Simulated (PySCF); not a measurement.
**Geometry relaxation of BHF**

The run: geometry relaxation of BHF, multiplicity 2. Method and program: PBE0/def2-TZVP, UKS, dispersion D4 (PySCF 2.14.0).

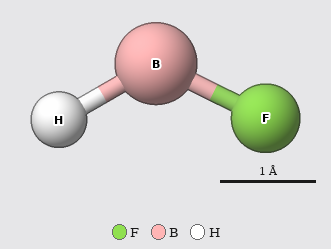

Figure 1. The input geometry (ball-and-stick view, seen on its broad side). Bond lengths as drawn: B–F 1.29 Å and B–H 1.18 Å.

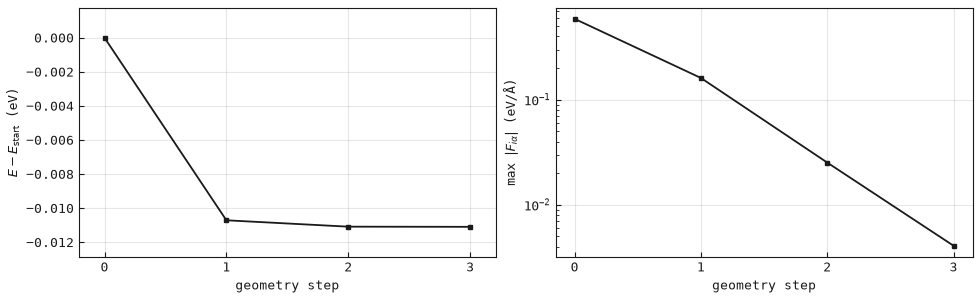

Figure 2. Progress of the relaxation, step by step (steps are counted from 0).

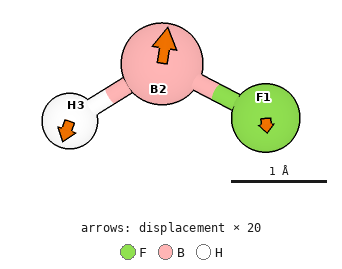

Figure 3. The starting structure with the displacements as orange arrows, magnified 20 times (ball-and-stick view, seen at a tilt). The two geometries are laid on each other by the best rigid fit. The energy falls by 0.011 eV in 3 geometry steps. Largest force component: 0.59 eV/Å at the start, 0.0041 eV/Å at the end. The largest move after the best rigid fit is that of B2, 0.020 Å. Largest moves by element: B 0.020 Å, H 0.012 Å, F 0.008 Å. Distances before and after: B2–H3 1.184 → 1.206 Å, F1–B2 1.290 → 1.301 Å. Among the angles that change: F1–B2–H3 123.2° → 121.0°. (Atoms are counted from 1 in the order of the input.)

These pictures come from the run below.

**Input file (run.py)**
```python
from pyscf import gto, dft
from pyscf.geomopt.geometric_solver import kernel as optimise

molecule = gto.Mole()
molecule.atom = 'geometry.xyz'
molecule.basis = 'def2-tzvp'
molecule.max_memory = 1860
molecule.spin = 1
molecule.verbose = 3
molecule.build()

mf = dft.UKS(molecule)
mf.xc = 'pbe0'
mf = mf.density_fit(auxbasis='def2-universal-jkfit')
mf.disp = 'd4'
mf.max_cycle = 100
mf.conv_tol = 1e-09
mf.grids.level = 4
converged, mol_eq = optimise(mf, maxsteps=80)
print('converged:', converged)
print(mol_eq.tostring())

mf.reset(mol_eq)
molecule = mol_eq
mf.kernel()
etot = mf.e_tot
print(f'total energy: {etot:.8f} hartree')
```

**File geometry.xyz**
```
3

F      1.143029     0.464033    -0.368302
B      0.018931    -0.030683     0.026301
H     -0.060661    -0.947777     0.771179
```

Launch command:
```bash
OMP_NUM_THREADS=1 python run.py
```

**What the program printed**
```
[file] SyntaxWarning: invalid escape sequence '\W'
  S = {(paw_set(r)[0], bool(re.search(r"spin_orbit\W+true|paw_fr", str((r.get("files") or {}).get("input") or "")) or re.search("(?i)spin.orbit\W+(value\W+)?(true|yes)|value\W+spin-orbit", json.dumps(r.get("inputs"), default=str)))) for r in records}

#|     Arguments passed to driver run_optimizer():      |#
customengine              <pyscf.geomopt.geometric_solver.PySCFEngine object>
maxiter                   80
----------------------------------------------------------
Custom engine selected.
Bonds will be generated from interatomic distances less than 1.20 times sum of covalent radii
9 internal coordinates being used (instead of 9 Cartesians)
Internal coordinate system (atoms numbered from 1):
Distance 1-2
Distance 2-3
Angle 1-2-3
Translation-X 1-3
Translation-Y 1-3
Translation-Z 1-3
Rotation-A 1-3
Rotation-B 1-3
Rotation-C 1-3
<class 'geometric.internal.Distance'> : 2
<class 'geometric.internal.Angle'> : 1
<class 'geometric.internal.TranslationX'> : 1
<class 'geometric.internal.TranslationY'> : 1
<class 'geometric.internal.TranslationZ'> : 1
<class 'geometric.internal.RotationA'> : 1
<class 'geometric.internal.RotationB'> : 1
<class 'geometric.internal.RotationC'> : 1
> ===== Optimization Info: ====
> Job type: Energy minimization
> Maximum number of optimization cycles: 80
> Initial / maximum trust radius (Angstrom): 0.100 / 0.300
> Convergence Criteria:
> Will converge when all 5 criteria are reached:
>  |Delta-E| < 1.00e-06
>  RMS-Grad  < 3.00e-04
>  Max-Grad  < 4.50e-04
>  RMS-Disp  < 1.20e-03
>  Max-Disp  < 1.80e-03
> === End Optimization Info ===

Geometry optimization cycle 1
Cartesian coordinates (Angstrom)
 Atom        New coordinates             dX        dY        dZ
   F   1.143029   0.464033  -0.368302    0.000000  0.000000  0.000000
   B   0.018931  -0.030683   0.026301    0.000000  0.000000  0.000000
   H  -0.060661  -0.947777   0.771179    0.000000  0.000000  0.000000

WARN: Mole.unit (angstrom) is changed to Bohr

WARN: HOMO -0.144273188794347 >= LUMO -0.144273188794347

converged SCF energy = -125.171227185587  <S^2> = 0.75178629  2S+1 = 2.0017855
--------------- DFUKS_Scanner gradients ---------------
         x                y                z
0 F    -0.0097741725    -0.0023690098     0.0018817917
1 B     0.0114428186    -0.0053453162     0.0044209739
2 H    -0.0016780316     0.0077265694    -0.0062913105
----------------------------------------------
cycle 1: E = -125.171227186  dE = -125.171  norm(grad) = 0.0196428
Step    0 : Gradient = 1.134e-02/1.338e-02 (rms/max) Energy = -125.1712271856
Hessian Eigenvalues: 5.00000e-02 5.00000e-02 5.00000e-02 ... 1.60000e-01 2.58584e-01 7.00541e-01

Geometry optimization cycle 2
Cartesian coordinates (Angstrom)
 Atom        New coordinates             dX        dY        dZ
   F   1.148995   0.460981  -0.366342    0.005966 -0.003052  0.001960
   B   0.007468  -0.021228   0.018344   -0.011463  0.009455 -0.007957
   H  -0.054865  -0.954569   0.776812    0.005796 -0.006792  0.005633
converged SCF energy = -125.171620758245  <S^2> = 0.75186828  2S+1 = 2.0018674
--------------- DFUKS_Scanner gradients ---------------
         x                y                z
0 F    -0.0027976869    -0.0008514881     0.0007015568
1 B     0.0031312524     0.0001562010    -0.0001067371
2 H    -0.0003374986     0.0007091730    -0.0005788014
----------------------------------------------
cycle 2: E = -125.171620758  dE = -0.000393573  norm(grad) = 0.00445383
Step    1 : Displace = 1.217e-02/1.692e-02 (rms/max) Trust = 1.000e-01 (=) Grad = 2.571e-03/3.137e-03 (rms/max) E (change) = -125.1716207582 (-3.936e-04) Quality = 1.143
Hessian Eigenvalues: 4.99963e-02 5.00000e-02 5.00000e-02 ... 1.50737e-01 2.52876e-01 6.43985e-01

Geometry optimization cycle 3
Cartesian coordinates (Angstrom)
 Atom        New coordinates             dX        dY        dZ
   F   1.150574   0.460004  -0.366384    0.001579 -0.000977 -0.000043
   B   0.004670  -0.020114   0.017125   -0.002797  0.001115 -0.001219
   H  -0.053497  -0.955230   0.777470    0.001368 -0.000662  0.000658
converged SCF energy = -125.171634518586  <S^2> = 0.75188075  2S+1 = 2.0018799
--------------- DFUKS_Scanner gradients ---------------
         x                y                z
0 F    -0.0004902397    -0.0001974444     0.0001854958
1 B     0.0004839051     0.0002934928    -0.0002357470
2 H     0.0000034762    -0.0000822639     0.0000669219
----------------------------------------------
cycle 3: E = -125.171634519  dE = -1.37603e-05  norm(grad) = 0.000837177
Step    2 : Displace = 2.327e-03/3.286e-03 (rms/max) Trust = 1.414e-01 (+) Grad = 4.833e-04/6.131e-04 (rms/max) E (change) = -125.1716345186 (-1.376e-05) Quality = 1.087
Hessian Eigenvalues: 4.98645e-02 5.00000e-02 5.00000e-02 ... 1.54581e-01 2.62705e-01 5.50821e-01

Geometry optimization cycle 4
Cartesian coordinates (Angstrom)
 Atom        New coordinates             dX        dY        dZ
   F   1.150876   0.459710  -0.366964    0.000302 -0.000294 -0.000579
   B   0.004503  -0.020359   0.017039   -0.000167 -0.000246 -0.000086
   H  -0.053528  -0.955184   0.777540   -0.000031  0.000047  0.000070
converged SCF energy = -125.171634861326  <S^2> = 0.75188024  2S+1 = 2.0018794
--------------- DFUKS_Scanner gradients ---------------
         x                y                z
0 F    -0.0000633193    -0.0000157507     0.0000403449
1 B     0.0000584423     0.0000791854    -0.0000639801
2 H     0.0000022776    -0.0000494523     0.0000402537
----------------------------------------------
cycle 4: E = -125.171634861  dE = -3.4274e-07  norm(grad) = 0.000154063
Step    3 : Displace = 2.239e-04/2.913e-04 (rms/max) Trust = 2.000e-01 (+) Grad = 8.895e-05/1.174e-04 (rms/max) E (change) = -125.1716348613 (-3.427e-07) Quality = 1.101
Hessian Eigenvalues: 4.98645e-02 5.00000e-02 5.00000e-02 ... 1.54581e-01 2.62705e-01 5.50821e-01
Converged! =D

converged: True
F           1.15087604        0.45970958       -0.36696374
B           0.00450307       -0.02035924        0.01703853
H          -0.05352817       -0.95518372        0.77753971

WARN: HOMO -0.147671628773978 >= LUMO -0.147671628773974

converged SCF energy = -125.171634861386  <S^2> = 0.75188022  2S+1 = 2.0018793
total energy: -125.17163486 hartree
```

**Trajectory as extended XYZ (Å, eV, eV/Å), 4 frames, from step=0 to step=3**
```
3
Properties=species:S:1:pos:R:3:forces:R:3 step=0 energy=-3406.08261
F     1.1430    0.4640   -0.3683    0.5026   0.1218  -0.0968
B     0.0189   -0.0307    0.0263   -0.5884   0.2749  -0.2273
H    -0.0607   -0.9478    0.7712    0.0863  -0.3973   0.3235
3
Properties=species:S:1:pos:R:3:forces:R:3 step=1 energy=-3406.09332
F     1.1490    0.4610   -0.3663    0.1439   0.0438  -0.0361
B     0.0075   -0.0212    0.0183   -0.1610  -0.0080   0.0055
H    -0.0549   -0.9546    0.7768    0.0174  -0.0365   0.0298
3
Properties=species:S:1:pos:R:3:forces:R:3 step=2 energy=-3406.09369
F     1.1506    0.4600   -0.3664    0.0252   0.0102  -0.0095
B     0.0047   -0.0201    0.0171   -0.0249  -0.0151   0.0121
H    -0.0535   -0.9552    0.7775   -0.0002   0.0042  -0.0034
3
Properties=species:S:1:pos:R:3:forces:R:3 step=3 energy=-3406.09370
F     1.1509    0.4597   -0.3670    0.0033   0.0008  -0.0021
B     0.0045   -0.0204    0.0170   -0.0030  -0.0041   0.0033
H    -0.0535   -0.9552    0.7775   -0.0001   0.0025  -0.0021
```

**Results in brief**

```tsv
quantity	value
outcome	converged
total energy	−125.171635 hartree
dispersion energy	−0.000478 hartree
basis functions	68
⟨S²⟩	0.752
dipole moment	0.60 D
hardware	1 thread of Arm Neoverse V1, 24 GiB of memory available, shared host
wall time	24 s
peak memory	0.69 GiB
```
